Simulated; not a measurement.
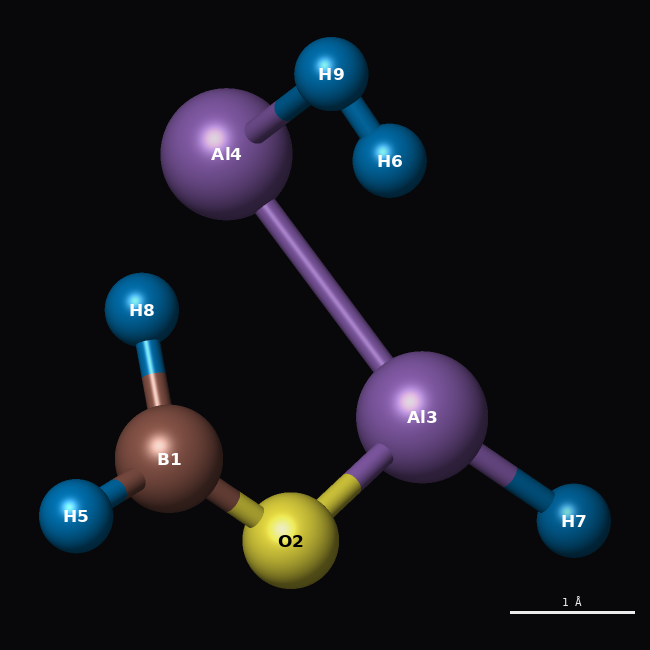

Orthographic view with a scale bar. The geometry was computed by an optimisation with PBE0-D4/def2-TZVP. No frequency run is at hand to confirm it as a minimum.

Write Cartesian coordinates in Å in the frame of the picture: x to the right, y up, z towards the viewer, origin at the mean of the atomic positions.

```xyz
9
Al2BH5O
B   -0.99  -0.88   0.70
O    0.00  -1.54   0.12
Al   1.06  -0.54  -0.89
Al  -0.52   1.59  -1.14
H   -1.74  -1.34   1.51
H    0.80   1.53   0.33
H    2.29  -1.38  -1.48
H   -1.21   0.33   0.40
H    0.32   2.23   0.43
```

Time and hardware: the PBE0-D4/def2-TZVP run behind this (9 atoms in its input) took 60 s on 2 threads of Arm Neoverse V1. The host was shared with other jobs. The program was a development build.
